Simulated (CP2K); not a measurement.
**PM6 run of CH3ClSb (SMILES [CH3][Sb][Cl])**

What is the energy difference between two shapes of CH3ClSb at PM6? 

The calculation is run with CP2K 2026.2.

5 further runs of the same task are left out: 1 that didn't finish, 4 set aside as unsound or not needed.

## (1) Starting point

The species is CH3ClSb (6 atoms), meant as a doublet with charge 0. As SMILES, `[CH3][Sb][Cl]`. Geometry: relaxed at PBE0-D4/def2-TZVP.

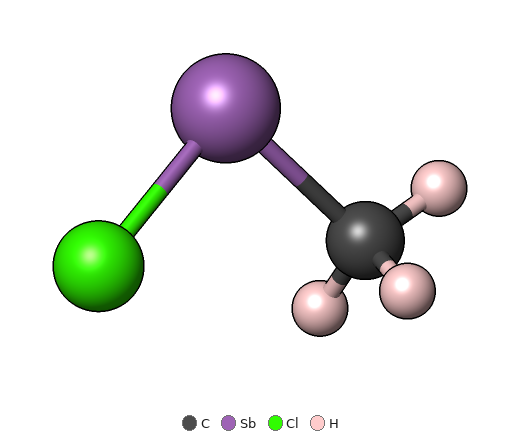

Viewed from a chosen angle; carbon dark grey, antimony purple, chlorine green, hydrogen pink.

## (2) Energy and gradient at PM6

molecule.xyz reads:

```xyz
6

C     -0.321000     0.513400    -0.308000
Sb    -0.064700    -0.602500     1.510900
Cl     1.523000    -2.079600     0.589600
H     -0.670700    -0.153200    -1.096600
H      0.631700     0.954900    -0.601000
H     -1.056200     1.303000    -0.141200
```

job.py reads:

```python
import numpy as np
from ase.io import read
from ase.calculators.cp2k import CP2K

atoms = read("molecule.xyz")
atoms.set_cell([12.6, 13.4, 12.6])
atoms.center()
inp = """
&FORCE_EVAL
    METHOD QS
    &DFT
        MULTIPLICITY 2
        UKS T
        &QS
            METHOD PM6
            EPS_DEFAULT 1.0E-10
            &SE
                &COULOMB
                    CUTOFF [angstrom] 50
                    RC_RANGE [angstrom] 0
                &END COULOMB
                &EXCHANGE
                    CUTOFF [angstrom] 50
                    RC_RANGE [angstrom] 0
                &END EXCHANGE
            &END SE
        &END QS
        # isolated system
        &POISSON
            PERIODIC NONE
            POISSON_SOLVER ANALYTIC
        &END POISSON
        # SCF settings
        &SCF
            SCF_GUESS ATOMIC
            EPS_SCF 1.0E-07
            MAX_SCF 150
            &DIAGONALIZATION
                ALGORITHM STANDARD
            &END DIAGONALIZATION
            &MIXING
                METHOD DIRECT_P_MIXING
                ALPHA 0.4
            &END MIXING
        &END SCF
        &PRINT
            &MOMENTS
                PERIODIC F
                REFERENCE COM
                MAX_MOMENT 1
            &END MOMENTS
            &MO ON
                ENERGIES T
                OCCUPATION_NUMBERS T
                NDIGITS 6
                &EACH
                    QS_SCF 0
                &END EACH
                ADD_LAST NUMERIC
            &END MO
            &HIRSHFELD OFF
            &END HIRSHFELD
        &END PRINT
    &END DFT
    # atoms, cell and kinds
    &SUBSYS
    &END SUBSYS
&END FORCE_EVAL
"""
calc = CP2K(command="cp2k.psmp -s", label="mol", inp=inp, basis_set=None, basis_set_file=None, potential_file=None, pseudo_potential=None, xc=None, cutoff=None, max_scf=None, charge=None, uks=False,
            force_eval_method=None, print_level="LOW", poisson_solver=None, stress_tensor=False)
atoms.calc = calc
print("E / eV:", round(atoms.get_potential_energy(), 6))
forces = atoms.get_forces()
print(np.array2string(forces, precision=5, suppress_small=True))
print("largest force / (eV/A): %.4f" % np.linalg.norm(forces, axis=1).max())
```

Command:

```sh
$ OMP_NUM_THREADS=1 python job.py
```

Log:

```text
E / eV: -543.855782
[[ 0.05442 -0.59851  1.19211]
 [-0.09293 -0.18313  0.66082]
 [ 0.21495 -0.21809 -0.0843 ]
 [-0.07092  0.28116 -0.6296 ]
 [ 0.00613  0.34593 -0.59962]
 [-0.11164  0.37264 -0.53941]]
largest force / (eV/A): 1.3350
```

mol.out:

```text
CP2K| version string:                                       CP2K version 2026.2
 CP2K| Input file name                                                   mol.inp

[... 19 lines left out ...]
 *** WARNING in qs_kind_types.F:2264 :: Information provided in the input ***
[... 5 lines left out ...]
 *** WARNING in qs_kind_types.F:2264 :: Information provided in the input ***
[... 92 lines left out ...]
  *** SCF run converged in    27 steps ***
[... 9 lines left out ...]
  Heat of formation [kcal/mol]:                                -6.89376316888626
[... 24 lines left out ...]
 SE_DIPOLE| Moment [a.u.]           0.76849709      -0.80112052      -0.25213112
[... 1 line left out ...]
 SE_DIPOLE| Derivative [a.u.]       0.00000000       0.00000000       0.00000000
[... 27 lines left out ...]
 -------------------------------------------------------------------------------
```

Wall time 0.77 s (1 thread of Arm Neoverse V2, shared host).

## (3) The distorted shape, same level

molecule.xyz reads:

```xyz
6

C     -0.294186     0.525176    -0.461079
Sb     0.078987    -0.520764     1.542859
Cl     1.312163    -2.077654     0.369715
H     -0.698551    -0.138779    -1.105767
H      0.352476     0.972539    -0.746904
H     -0.924155     1.231630    -0.282713
```

run.py reads:

```python
import numpy as np
from ase.io import read
from ase.calculators.cp2k import CP2K

atoms = read("molecule.xyz")
atoms.set_cell([12.2, 13.3, 12.6])
atoms.center()
inp = """
&FORCE_EVAL
 METHOD QS
 &DFT
  CHARGE 0
  MULTIPLICITY 2
  LSD T
  &QS
   METHOD PM6
   EPS_DEFAULT 1.0E-10
   &SE
    &COULOMB
     CUTOFF [angstrom] 50
     RC_RANGE [angstrom] 0
    &END COULOMB
    &EXCHANGE
     CUTOFF [angstrom] 50
     RC_RANGE [angstrom] 0
    &END EXCHANGE
   &END SE
  &END QS
  &POISSON
   PERIODIC NONE
   POISSON_SOLVER ANALYTIC
  &END POISSON
  &SCF
   SCF_GUESS ATOMIC
   EPS_SCF 1.0E-07
   MAX_SCF 150
   &DIAGONALIZATION
    ALGORITHM STANDARD
   &END DIAGONALIZATION
   &MIXING
    METHOD DIRECT_P_MIXING
    ALPHA 0.4
   &END MIXING
  &END SCF
  &PRINT
   &MOMENTS
    PERIODIC F
    REFERENCE COM
    MAX_MOMENT 1
   &END MOMENTS
   &MO ON
    ENERGIES T
    OCCUPATION_NUMBERS T
    NDIGITS 6
    &EACH
     QS_SCF 0
    &END EACH
    ADD_LAST NUMERIC
   &END MO
   &HIRSHFELD OFF
   &END HIRSHFELD
  &END PRINT
 &END DFT
 &SUBSYS
 &END SUBSYS
&END FORCE_EVAL
"""
calc = CP2K(command="cp2k.psmp -s", label="qs", inp=inp, basis_set=None, basis_set_file=None, potential_file=None, pseudo_potential=None, xc=None, cutoff=None, max_scf=None, charge=None, uks=False,
            force_eval_method=None, print_level="LOW", poisson_solver=None, stress_tensor=False)
atoms.calc = calc
print("E / eV:", round(atoms.get_potential_energy(), 6))
forces = atoms.get_forces()
print(np.array2string(forces, precision=5, suppress_small=True))
print("largest force / (eV/A): %.4f" % np.linalg.norm(forces, axis=1).max())
```

Command:

```sh
$ OMP_NUM_THREADS=1 python run.py
```

Log:

```text
E / eV: -542.210238
[[-2.97052 -5.29656  5.63817]
 [-0.26483  0.55698 -0.40774]
 [ 0.47652 -0.67684 -0.18606]
 [-0.91341 -1.71151 -2.06758]
 [ 7.3995   3.91496 -3.59228]
 [-3.72726  3.21296  0.61549]]
largest force / (eV/A): 9.1096
```

qs.out:

```text
CP2K| version string:                                       CP2K version 2026.2
 CP2K| Input file name                                                    qs.inp

[... 19 lines left out ...]
 *** WARNING in qs_kind_types.F:2264 :: Information provided in the input ***
[... 5 lines left out ...]
 *** WARNING in qs_kind_types.F:2264 :: Information provided in the input ***
[... 89 lines left out ...]
  *** SCF run converged in    24 steps ***
[... 9 lines left out ...]
  Heat of formation [kcal/mol]:                                31.05336804707149
[... 24 lines left out ...]
 SE_DIPOLE| Moment [a.u.]           0.57449032      -0.57485534      -0.67017314
[... 1 line left out ...]
 SE_DIPOLE| Derivative [a.u.]       0.00000000       0.00000000       0.00000000
[... 27 lines left out ...]
 -------------------------------------------------------------------------------
```

It took 0.77 s on 1 thread of Arm Neoverse V2, shared host.

## (4) What came out

At PM6:

```
                                           quantity          value
                          first shape: total energy   -19.98633 Eh
                         first shape: dipole moment         2.89 D
    first shape: HOMO energy (highest over α and β)       -9.11 eV
                     first shape: heat of formation  -6.9 kcal/mol
                      distorted shape: total energy   -19.92586 Eh
                     distorted shape: dipole moment         2.68 D
distorted shape: HOMO energy (highest over α and β)       -9.30 eV
                 distorted shape: heat of formation  31.1 kcal/mol
             energy change with the atoms displaced       1.646 eV
```

With the atoms displaced the energy rises by 1.65 eV (159 kJ/mol). The first shape isn't relaxed at this level, so the change isn't measured from a minimum.
